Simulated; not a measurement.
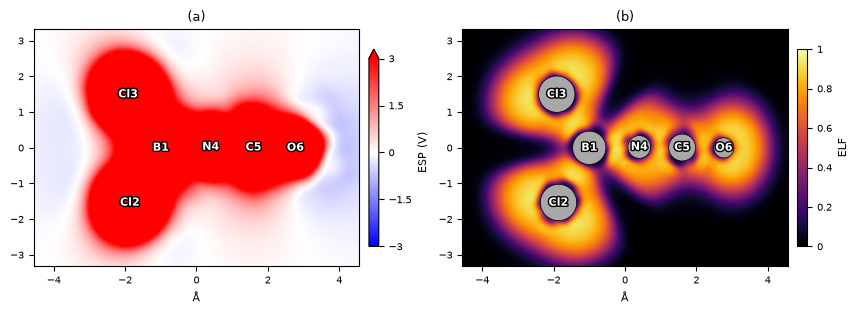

*CBCl2NO. (a) molecular electrostatic potential; (b) ELF on the molecular plane. Grey discs cover the atomic cores in the ELF map.*

Geometry: r2SCAN-D4/def2-SVP.

Theory: RKS PBE0-D4/def2-TZVP.

Input

```
crystal:
  periodic: [false, false, false]
  atoms:
    - {symbol: B, position_ang: [0.495418, 0.869007, -0.002490]}
    - {symbol: Cl, position_ang: [2.252549, 0.859574, 0.036984]}
    - {symbol: Cl, position_ang: [-0.359023, 2.403957, -0.041329]}
    - {symbol: N, position_ang: [-0.218694, -0.336660, -0.002764]}
    - {symbol: C, position_ang: [-0.799796, -1.388070, 0.002391]}
    - {symbol: O, position_ang: [-1.370453, -2.407819, 0.007208]}
basis:
  gaussian: {orbitals: def2-TZVP, initial_orbitals: start.molden}
hamiltonian: {xc: pbe0, dispersion: d4}
scf: {omitted_lower_state_checks: [starts]}
output: {orbitals: {seedname: orbitals}}
```

Command:

```sh
dft run in.yaml --threads 4 --pin off --events-out ev --progress --plain --max-ram 3916MiB
```

### What does the map show?

The section cuts through B, Cl, N, C and O sites. C–O (1.17 Å): the ELF peaks at about 0.85 between the atoms; a multiple bond. C–N (1.20 Å): the ELF peaks at about 0.85 between the atoms: a multiple bond. B–N (1.40 Å): the ELF peaks at about 0.90 between the atoms; a short, strongly polar bond. B–Cl (1.76 Å): the ELF peaks at about 0.90 between the atoms, as expected for a polar covalent bond. The ELF also peaks beside Cl2, N4, O6 and Cl3, away from the bonds: lone-pair regions. Outside the dense part of the molecule the potential is most negative (−0.7 V) near O6.

The PBE0-D4/def2-TZVP single point behind this (6 atoms in its input) took 2 s of wall time on 4 threads of Arm Neoverse V2. The host was shared with other jobs. The program was a development build.
